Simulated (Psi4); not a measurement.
**A workflow on C3H4O (propargyl alcohol)**

Aim: a structure relaxation (singlet C3H4O, MP2/6-311G**), then the energy (doublet C3H4O+, UMP2/6-311G**), then a structure relaxation (doublet C3H4O+, UMP2/6-311G**) of C3H4O. 

The results are computed with Psi4 1.11.

### 1 The system as given

C3H4O has 8 atoms, charge 0, and is taken as a singlet. As SMILES, `C#CCO`. The shape is that of a PBE0-D4/def2-TZVP optimisation. This is one conformer, not always the lowest. The run starts from this shape.

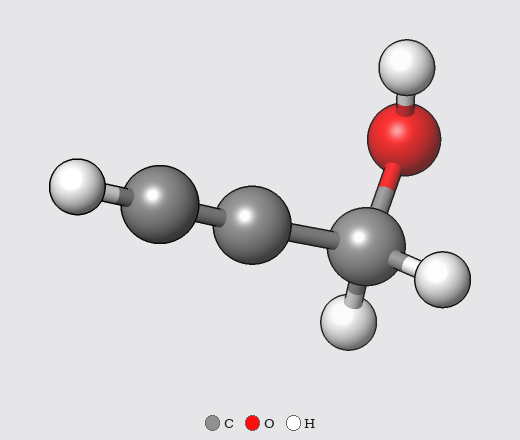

The structure, seen from a chosen angle (carbon grey, oxygen red, hydrogen white).

### 2 A geometry optimisation at MP2/6-311G(d,p) (density fitting, density fitting for correlation) (run 1)

File job.py:

```python
import psi4

psi4.set_memory('1600 MB')
psi4.set_num_threads(1)
psi4.core.set_output_file('run.log', False)

molecule = psi4.geometry("""
0 1
C     -1.20186582     2.61504081    -2.05622989
C     -0.21161153     1.18406460    -0.60140534
C      0.97681833    -0.62143644     1.10736061
O     -0.53207129    -2.76183473     1.60154289
H     -2.08470807     3.89952545    -3.32792109
H      2.82627439    -1.15957374     0.33143906
H      1.32346969     0.27752518     2.93406437
H     -1.09628682    -3.43329222     0.01113049
units au
""")

options = {'basis': '6-311G**', 'freeze_core': 'true'}
psi4.set_options(options)

e, wfn = psi4.optimize('mp2', molecule=molecule, return_wfn=True)
print(f'mp2 energy: {e:.10f} Eh')
print(molecule.to_string(dtype='xyz', units='Angstrom'))
```

Launch:

```bash
$ python job.py
```

run.log:

```text
[...]
  Running in c1 symmetry.
[...]
  Nuclear repulsion =  102.524720606367353
[...]
  Multiplicity = 1
[...]
  Nalpha       = 15
  Nbeta        = 15
[...]
    Number of basis functions: 96
[...]
   @DF-RHF iter   1:  -190.66796856350143   -9.27613e-01   4.47670e-03 DIIS/ADIIS
[...]
   @DF-RHF iter  12:  -190.76059327723220    1.70530e-13   6.39902e-11 DIIS
[...]
    Orbital Energies [Eh]
    ---------------------
    Doubly Occupied:
       1A    -20.562754     2A    -11.311901     3A    -11.244307
       4A    -11.237827     5A     -1.373919     6A     -1.049850
       7A     -0.946845     8A     -0.747376     9A     -0.701927
      10A     -0.658468    11A     -0.621006    12A     -0.541194
      13A     -0.478024    14A     -0.400121    15A     -0.391898
[...]
  @DF-RHF Final Energy:  -190.76059327723220
   => Energetics <=
    Nuclear Repulsion Energy =            101.8088157046274631
    One-Electron Energy =                -460.6039803664531291
    Two-Electron Energy =                 168.0345713845934483
    Total Energy =                       -190.7605932772322035
[...]
  -Total Gradient:
     Atom            X                  Y                   Z
    ------   -----------------  -----------------  -----------------
       1       -0.000089565015    -0.000119148963    -0.000045770995
       2        0.000048095897     0.000026932782     0.000061813817
       3        0.000031338242     0.000120917756    -0.000084461264
       4       -0.000047201216    -0.000075581968     0.000020143863
       5        0.000054937382     0.000055500638     0.000026469273
       6       -0.000003749661    -0.000011742258     0.000010855737
       7        0.000000839902    -0.000006433642     0.000008292473
       8        0.000005304468     0.000009555657     0.000002657096
[...]
```

Standard output:

```text
Some dependencies such as QCElemental have not yet finished migration to pydantic v2. If issues are encountered please downgrade pydantic or upgrade QCElemental as appropriate
Interior angle of 179.5 for bend B([4, 0, 2]) can't work in good torsion
AlgError: Exception created. Mesg: Could not compute T([4, 0, 2, 3]). Problem computing interior bend.
AlgError: Linear bends detected.
[4, 0, 2]
Interior angle of 179.5 for bend B([4, 0, 2]) can't work in good torsion
AlgError: Exception created. Mesg: Could not compute T([4, 0, 2, 5]). Problem computing interior bend.
AlgError: Linear bends detected.
[4, 0, 2]
Interior angle of 179.5 for bend B([4, 0, 2]) can't work in good torsion
AlgError: Exception created. Mesg: Could not compute T([4, 0, 2, 6]). Problem computing interior bend.
AlgError: Linear bends detected.
[4, 0, 2]
	Previous geometry is closer to target in internal coordinates, so using that one.

	Best geometry has RMS(Delta(q)) = 6.79e-08

	Previous geometry is closer to target in internal coordinates, so using that one.

	Best geometry has RMS(Delta(q)) = 1.64e-08

	Previous geometry is closer to target in internal coordinates, so using that one.

	Best geometry has RMS(Delta(q)) = 2.72e-09

Optimizer: Optimization complete!
mp2 energy: -191.3754874471 Eh
8
0 1 C3H4O
C                    -0.516985603932     1.464111322762    -1.165220385743
C                     0.011413465400     0.681760762165    -0.395236928146
C                     0.645659525257    -0.276099665329     0.522362346302
O                    -0.171331727224    -1.403448697735     0.797720420221
H                    -0.981124048680     2.148000647580    -1.836171743188
H                     1.617722938180    -0.574202618526     0.107469581424
H                     0.829420502954     0.207151909779     1.484316075248
H                    -0.414857063687    -1.770260525799    -0.055596937344
```

Wall time 12 s (1 thread of Intel Xeon 6975P-C (Granite Rapids), shared host); peak memory 0.29 GiB.

Step by step:

| step | energy from the first frame kept (eV) | largest force (eV/Å) |
| --- | --- | --- |
| 0 | 0.0000 | 1.8313 |
| 1 | -0.0231 | 0.1754 |
| 2 | -0.0235 | 0.0486 |
| 3 | -0.0236 | 0.0227 |
| 4 | -0.0237 | 0.0199 |
| 5 | -0.0237 | 0.0155 |
| 6 | -0.0237 | 0.0080 |

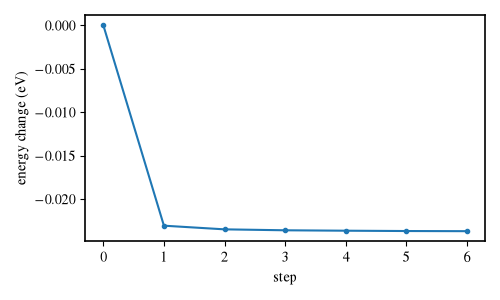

Energy along the run.

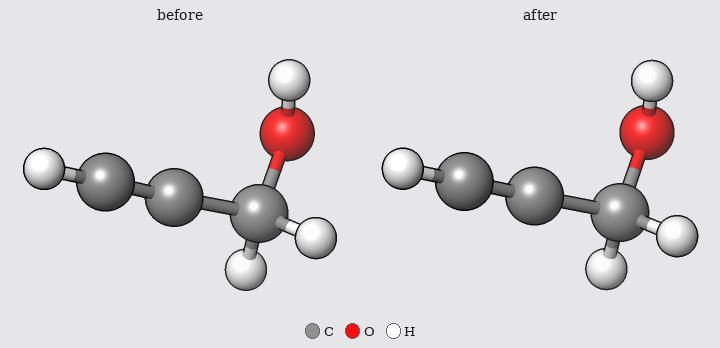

Before and after, at one scale.

After the run. Bond lengths: C1–C2 1.218 Å, C2–C3 1.470 Å, C3–O4 1.419 Å, C1–H5 1.065 Å, C3–H6 1.098 Å, C3–H7 1.092 Å, O4–H8 0.960 Å. Angles: C1–C2–C3 179.3°, C2–C3–O4 113.0°, C2–C1–H5 179.8°, C2–C3–H6 108.8°, C2–C3–H7 109.5°, O4–C3–H6 111.5°, O4–C3–H7 106.1°, C3–O4–H8 106.1°, H6–C3–H7 107.7°.

### 3 The doublet cation: a single-point energy at UMP2/6-311G(d,p) (density fitting, density fitting for correlation) (run 2)

File job.dat:

```
memory 1600 MB

molecule mol {
  1 2
  C     -0.637638     1.403073    -1.099467
  C     -0.109239     0.620723    -0.329484
  C      0.525007    -0.337138     0.588115
  O     -0.291984    -1.464487     0.863474
  H     -1.101777     2.086963    -1.770419
  H      1.497070    -0.635241     0.173223
  H      0.708768     0.146114     1.550069
  H     -0.535510    -1.831299     0.010156
  units angstrom
}

set {
  basis       6-311G**
  reference   uhf
  freeze_core true
}

E, wfn = energy("mp2", return_wfn=True)
print_variables()
```

Launch:

```bash
$ psi4 -i job.dat -o job.out -n 1
```

job.out:

```text
[...]
  Running in c1 symmetry.
[...]
  Nuclear repulsion =  101.808813785061062
[...]
  Multiplicity = 2
[...]
  Nalpha       = 15
  Nbeta        = 14
[...]
    Number of basis functions: 96
[...]
   @DF-UHF iter   1:  -190.30078951005279   -6.14287e-01   3.78135e-03 DIIS/ADIIS
[...]
   @DF-UHF iter  33:  -190.41977120985050   -7.25606e-11   9.00141e-09 DIIS
[...]
   @S^2 Observed:                7.581932453E-01
[...]
  @DF-UHF Final Energy:  -190.41977120985050
   => Energetics <=
    Nuclear Repulsion Energy =            101.8088137850610622
    One-Electron Energy =                -452.6765253801858080
    Two-Electron Energy =                 160.4479403852742792
    Total Energy =                       -190.4197712098504951
  UHF NO Occupations:
  HONO-2 :   13  A 1.9986632
  HONO-1 :   14  A 1.9982861
  HONO-0 :   15  A 1.0000000
  LUNO+0 :   16  A 0.0017139
  LUNO+1 :   17  A 0.0013368
[...]
 Multipole Moments:
 ------------------------------------------------------------------------------------
     Multipole            Electronic (a.u.)      Nuclear  (a.u.)        Total (a.u.)
 ------------------------------------------------------------------------------------
 L = 1.  Multiply by 2.5417464519 to convert [e a0] to [Debye]
 Dipole X            :         -0.9833311            0.9846079            0.0012767
 Dipole Y            :          1.6949572            0.0032777            1.6982349
 Dipole Z            :         -1.3881603           -0.2773925           -1.6655528
 Magnitude           :                                                    2.3786697
[...]
```

Run time: 2 s. Hardware: 1 thread of Intel Xeon 6975P-C (Granite Rapids), shared host; peak memory 0.23 GiB.

### 4 The doublet cation: a structure relaxation at UMP2/6-311G(d,p) (density fitting, density fitting for correlation) (run 3)

File calc.dat:

```
memory 1600 mb

molecule geom {
  1 2
  C     -0.637638     1.403073    -1.099467
  C     -0.109239     0.620723    -0.329484
  C      0.525007    -0.337138     0.588115
  O     -0.291984    -1.464487     0.863474
  H     -1.101777     2.086963    -1.770419
  H      1.497070    -0.635241     0.173223
  H      0.708768     0.146114     1.550069
  H     -0.535510    -1.831299     0.010156
  symmetry c1
}

set {
  reference uhf
  freeze_core true
}

e_tot, wfn = optimize('mp2/6-311G**', return_wfn=True)
print_variables()
```

Launch:

```bash
$ psi4 -i calc.dat -o calc.out -n 1
```

calc.out:

```text
Psi4 1.11 release

gradient() will perform analytic gradient computation.
    For method 'MP2', SCF Algorithm Type (re)set to DISK_DF.

   => Loading Basis Set <=

    Name: 6-311G**
    Role: ORBITAL
    Keyword: BASIS

         ---------------------------------------------------------
                                   SCF
                              UHF Reference
                        1 Threads,   1525 MiB Core
         ---------------------------------------------------------

  ==> Geometry <==

[... 104 lines left out ...]
   @DF-UHF iter   8:  -190.41962872670155   -1.97539e-04   4.11698e-05 DIIS
[... 18 lines left out ...]
   @S^2 Observed:                7.581939080E-01
[... 150 lines left out ...]
  MAX_MOGRAD_CONVERGENCE        => (empty)
[... 121 lines left out ...]
 Dipole Z            :         -1.3959416            0.6421666           -0.7537749
[... 182 lines left out ...]
	DF-MP2 Total Energy (a.u.)         :  -190.98085421461656
[... 76 lines left out ...]
optking.exceptions.OptError: Maximum dynamic_level reached.

Printing out the relevant lines from the Psithon --> Python processed input file:
      symmetry c1
    ""","geom")
    core.IO.set_default_namespace("geom")
    core.set_global_option("REFERENCE", "uhf")
    core.set_global_option("FREEZE_CORE", "true")
--> e_tot, wfn = optimize('mp2/6-311G**', return_wfn=True)
    print_variables()

!---------------------------------!
!                                 !
!  Maximum dynamic_level reached. !
!                                 !
!---------------------------------!

    Psi4 run time: 0:01:01.08

[set-up sections that repeat, and orbital energies of the middle runs, are left out above]
```

Wall time 62 s (1 thread of Intel Xeon 6975P-C (Granite Rapids), shared host); peak memory 0.72 GiB.

The run stopped without converging.

### 5 Summary of results

```
                                                                         quantity                      value
                                     run 1, MP2/6-311G**: total energy at the end              -191.37549 Eh
                 run 1, MP2/6-311G**: correlation energy (4 core orbitals frozen)                 -614.9 mEh
                                              doublet cation, run 2: total energy              -190.97939 Eh
doublet cation, run 2: HOMO energy (Hartree–Fock orbitals) (highest over α and β)                  -18.39 eV
 doublet cation, run 2: LUMO energy (Hartree–Fock orbitals) (lowest over α and β)                   -7.96 eV
               doublet cation, run 2: correlation energy (4 core orbitals frozen)                 -559.6 mEh
                         doublet cation, run 2: ⟨S²⟩ of the reference determinant                      0.758
                                                            doublet cation, run 3  no result (not converged)
```

**Reading.** The optimisation (run 1, MP2/6-311G**) took 7 steps and changed the energy by -0.024 eV. 1 of the 3 runs did not end normally.
